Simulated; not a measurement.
System: W(110) monolayer.

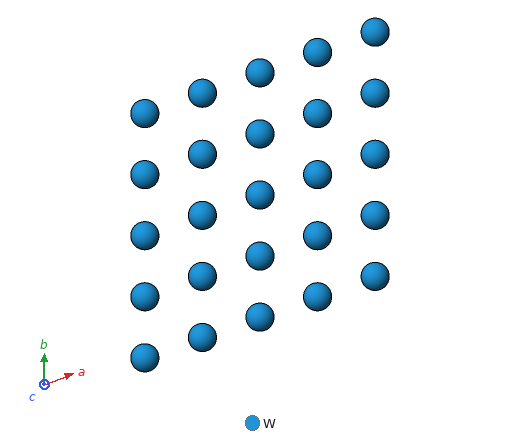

The structure (tungsten blue). 4×4×1 cells are drawn. Some periodic images of atoms are drawn too.

The cell holds 1 atom: 1 W. Its edges and angles: a = 2.737 Å, b = 2.737 Å, c = 18.000 Å, α = 90.0°, β = 90.0°, γ = 70.5°. Vacuum lies along c.

```
W
1.0
     2.23446   -1.58000    0.00000
     2.23446    1.58000    0.00000
     0.00000    0.00000   18.00000
W
1
Direct
  0.00000 0.00000 0.50000
```

Method: plane-wave DFT, PBE, built-in PAW. Run with metal W, face 110, setting 1 layer.

Running mean over 2.234 Å of the planar mean; the ramp of the sawtooth is left out.

Q: What does the calculation give for the electron's electrostatic potential energy less the Fermi level against z?

In the vacuum the potential turns flat, and its height over the Fermi level, 5.30 eV, is the work function of the face beside that plateau.

Electron's electrostatic potential energy less the Fermi level against z:

```tsv
z (Å)	electron's electrostatic potential energy less the Fermi level (eV)
3	5.30
4	5.30
5	5.29
6	5.16
7	3.65
8	-5.52
9	-11.8
10	-5.52
11	3.65
12	5.16
13	5.29
14	5.30
15	5.30
```

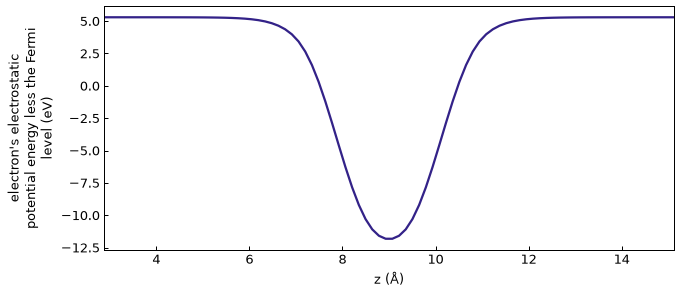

Electron's electrostatic potential energy less the Fermi level, plotted against z.

Measured cost of this study's runs, whether or not they are used above (SCF, PBE, W, k-mesh 16×16×1, cutoff 420 eV), all on 2 threads of Arm Neoverse N1, shared host:

| atoms | runs | wall time |
| --- | --- | --- |
| 1 | 1 | 15 s |
| 2 | 1 | 29 s |
| 3 | 1 | 47 s |
| 4 | 1 | 65 s |
| 5 | 1 | 92 s |
| 6 | 1 | 1.9 min |
| 8 | 1 | 2.8 min |
| 10 | 1 | 5.2 min |
| 13 | 1 | 7.8 min |
| 7 | 3 | 2.2 to 3.4 min each |

[Logs are printed without paths, hosts, clocks, repeated set-up lines and the standing remarks that a program may print on its own settings, such as how far it seeks lower states.]

[Hosts, paths, dates, database ids (printed as entryN), source tags and the programs' standing remarks are cut or masked in the printed files.]

[Maps of the electrostatic potential energy from the program leave out the sawtooth potential of an applied field or a dipole correction, so their vacuum need not be flat; planar profiles and work functions include it.]
